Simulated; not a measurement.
# States layer by layer in 2H-VSeTe bilayer

The density of states of 2H-VSeTe bilayer, projected onto the atoms of each layer (PBE-D4, 18 × 18 k-points in the plane). Symbols along the top name the layers, the dashed line is the Fermi level. The brightest or darkest 1 % of values share one colour.

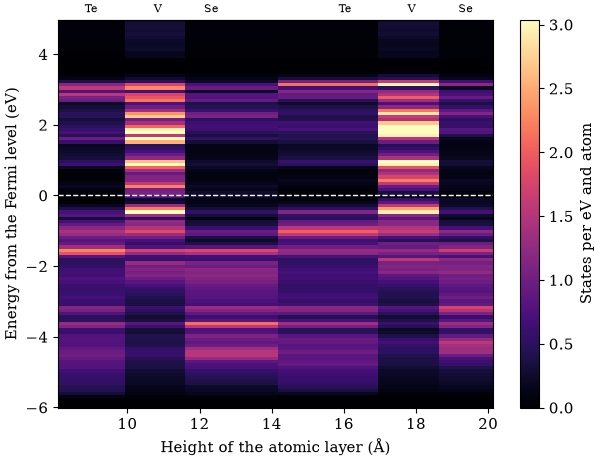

Within 1 eV of the Fermi level the V layers at 10.8 and 17.9 Å have the most states, 1.49 per eV and atom, and the Se layer at 12.3 Å the fewest, 0.23. Spin–orbit coupling is left out. The sheet is a model: the run doesn't tell whether it can be made.

Values given without a source come from calculations.

Cost of the run (SCF, bands and DOS, PBE-D4, spin-polarised, VTeSe, 6 atoms, k-mesh 18×18×1, cutoff 420 eV): 96 s of wall time on 4 threads of Arm Neoverse V1, shared host.
